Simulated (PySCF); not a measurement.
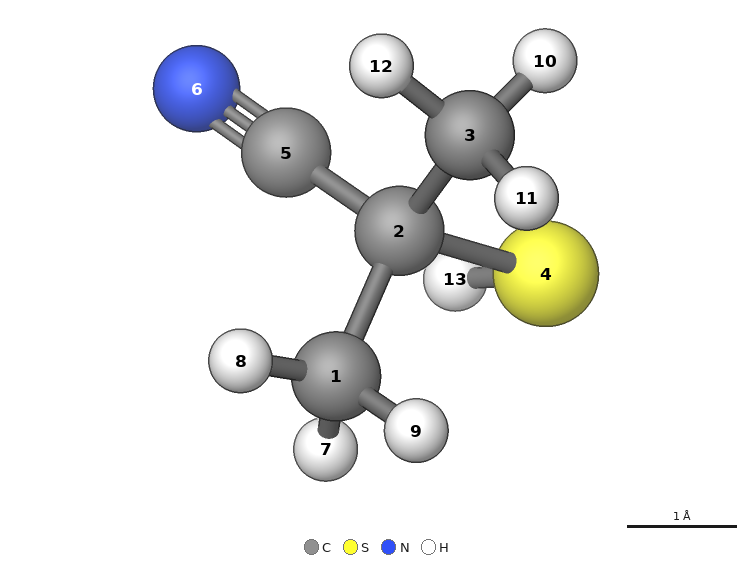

Orthographic view with a scale bar. Geometry: a frame of a GFN2-xTB molecular-dynamics simulation, not a minimum.

Reconstruct the coordinates (Å) as seen: x to the right, y up, z towards the viewer, origin at the mean of the atomic positions.

```xyz
13
C4H7NS
C   -0.54  -1.27   0.40
C    0.05   0.07  -0.16
C    0.70   0.96   0.90
S    1.40  -0.32  -1.45
C   -1.00   0.79  -0.88
N   -1.82   1.38  -1.41
H   -0.63  -1.94  -0.45
H   -1.42  -1.13   1.04
H    0.20  -1.77   1.02
H    1.39   1.64   0.49
H    1.22   0.37   1.65
H   -0.12   1.60   1.28
H    0.56  -0.37  -2.44
```

Cost: the PBE0/pcSseg-1 NMR shielding run behind this (13 atoms in its input) took 6.1 s (wall time) on one thread of AMD EPYC 9R45, with a peak memory of 0.78 GiB. The host was shared with other jobs.
